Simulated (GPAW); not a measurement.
# Eigenchannels: one Bi atom in a Zn chain

The transmission of one Bi atom in a Zn chain is taken apart here into eigenchannels, independent ways through the junction (PBE in GPAW, DZP basis). They are numbered by size at each energy, so that one number can stand for different waves at different energies. The atoms stand where they were built, without relaxation. Spin–orbit coupling is left out, which changes the bands of Bi strongly. Both spins are treated alike.

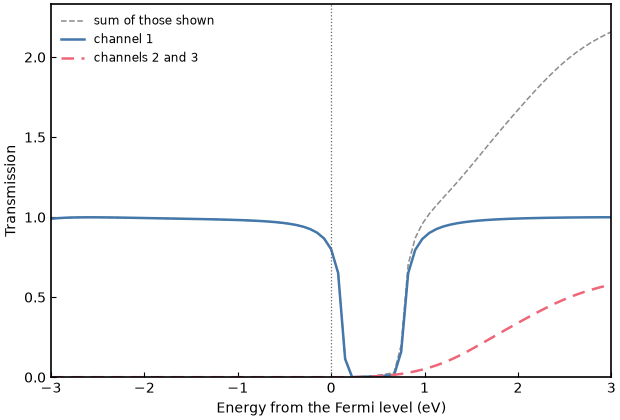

At the Fermi level channel 1, channel 2 and channel 3 pass 0.80, 0.00 and 0.00 of an electron wave for each spin; at low temperature practically all the current takes one of them. In this window channel 2 passes more than a tenth only from 1.27 eV on. The leads are straight, evenly spaced chains, which a free chain of such atoms needn't be.

Unless a measurement is named, the values are calculated.

Run time: 1.8 min on 1 thread of Arm Neoverse N1, shared host (GPAW, transmission, PBE, LCAO, Zn12Bi, 13 atoms, k-mesh 1×1×3, basis dzp, transverse mesh 1×1).
